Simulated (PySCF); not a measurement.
# Atomic calculation for Mo

System: Mo, configuration 1s2 2s2 2p6 3s2 3p6 3d10 4s2 4p6 4d4 5s1 5p1, multiplicity 7.
Method: unrestricted r2SCAN, aug-cc-pwCVDZ-PP with ECP28, scalar-relativistic core potential (PySCF).

**The input**
```python
from pyscf import gto, scf, dft, mp, cc
mol = gto.M(atom="Mo 0 0 0", charge=0, spin=6, symmetry="D2h",
            basis="aug-cc-pwCVDZ-PP",
            ecp="aug-cc-pwCVDZ-PP")
mf = dft.UKS(mol, xc="R2SCAN")
mf.irrep_nelec = {'Ag': (3, 1), 'B1g': (1, 0), 'B2g': (1, 0), 'B3g': (1, 0), 'B1u': (2, 1), 'B2u': (1, 1), 'B3u': (1, 1)}
mf.kernel()
```

The script is an equivalent of what the driver set up; the driver started from orbitals of its own, so the log can be shorter than this script's would be, and it computed the properties (radii, ⟨L²⟩, response) afterwards. It held the occupations shell by shell, which the script's counts by irreducible representation don't always enforce.

Hardware: 1 CPU thread, shared host.

**Log (extracts)**
```
damping factor = 0
level_shift factor = 0
DIIS = <class 'pyscf.scf.diis.CDIIS'>
diis_start_cycle = 1
diis_space = 10
diis_damp = 0
SCF conv_tol = 1e-09
SCF conv_tol_grad = None
number electrons alpha = 10  beta = 4
XC functionals = R2SCAN
    J. W. Furness, A. D. Kaplan, J. Ning, J. P. Perdew, and J. Sun.,  J. Phys. Chem. Lett. 11, 8208-8215 (2020)
    J. W. Furness, A. D. Kaplan, J. Ning, J. P. Perdew, and J. Sun.,  J. Phys. Chem. Lett. 11, 9248-9248 (2020)
    J. W. Furness, A. D. Kaplan, J. Ning, J. P. Perdew, and J. Sun.,  J. Phys. Chem. Lett. 11, 8208-8215 (2020)
    J. W. Furness, A. D. Kaplan, J. Ning, J. P. Perdew, and J. Sun.,  J. Phys. Chem. Lett. 11, 9248-9248 (2020)
cycle= 1 E= -67.7800237409084  delta_E= -0.00672  |g|= 0.0125  |ddm|= 0.395
cycle= 2 E= -67.7800947170853  delta_E= -7.1e-05  |g|= 0.00522  |ddm|= 0.0662
cycle= 3 E= -67.7800887358113  delta_E= 5.98e-06  |g|= 0.00331  |ddm|= 0.0431
cycle= 4 E= -67.7800906587099  delta_E= -1.92e-06  |g|= 0.000354  |ddm|= 0.0124
cycle= 5 E= -67.780090687331  delta_E= -2.86e-08  |g|= 0.000325  |ddm|= 0.00558
cycle= 6 E= -67.7800905462233  delta_E= 1.41e-07  |g|= 2.86e-06  |ddm|= 0.00284
cycle= 7 E= -67.7800905462377  delta_E= -1.43e-11  |g|= 5.35e-07  |ddm|= 6.01e-05
converged SCF energy = -67.7800905462377  <S^2> = 12.001208  2S+1 = 7.0003452
```

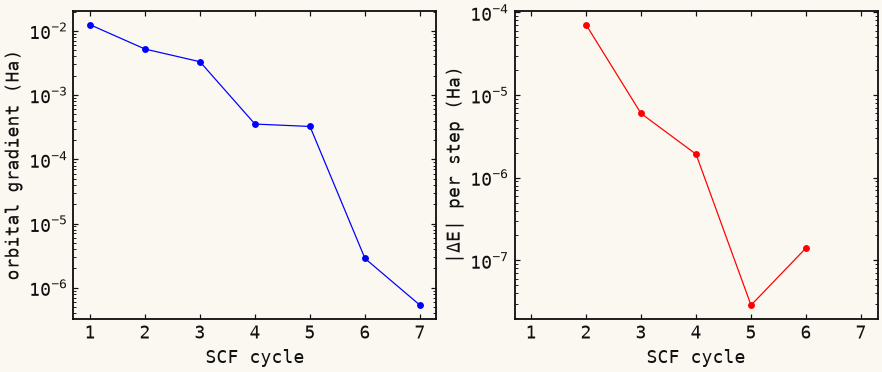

*Convergence: orbital gradient and change of the energy from step to step (the smallest changes aren't drawn) against the SCF cycle.*

The residual falls at every step. It goes from 0.013 to 5.3×10⁻⁷ in 7 steps.

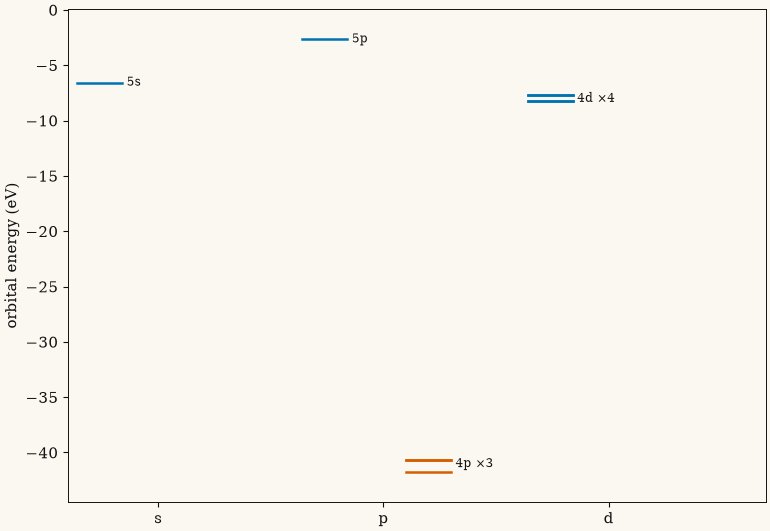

*Orbital energies of the mean field, from the top down to −41.7 eV, by angular momentum, α spin at the left of each column and β at the right; ×n counts the orbitals under one label. Empty levels that the record names by l alone aren't drawn.*

The highest filled orbital is 5p α at −2.67 eV, the lowest empty one d α at −6.96 eV.

**Key numbers**

| quantity | value |
| --- | --- |
| outcome | converged |
| total energy (valence electrons, under a core potential) | −67.780091 hartree |
| ⟨S²⟩ | 12.001 |
| ⟨L²⟩ | 8.01 |
| SCF iterations | 7 |
| CPU time | 2 s (integrals apart) |

**Remarks**

The driver held the occupations shell by shell, and empty d levels lie below the filled 5p. The script shown fixes the counts by irreducible representation only, so by itself it can fall to another configuration. This is not the ground configuration of the species. ⟨L²⟩ departs from that of the intended term, so the determinant mixes terms.
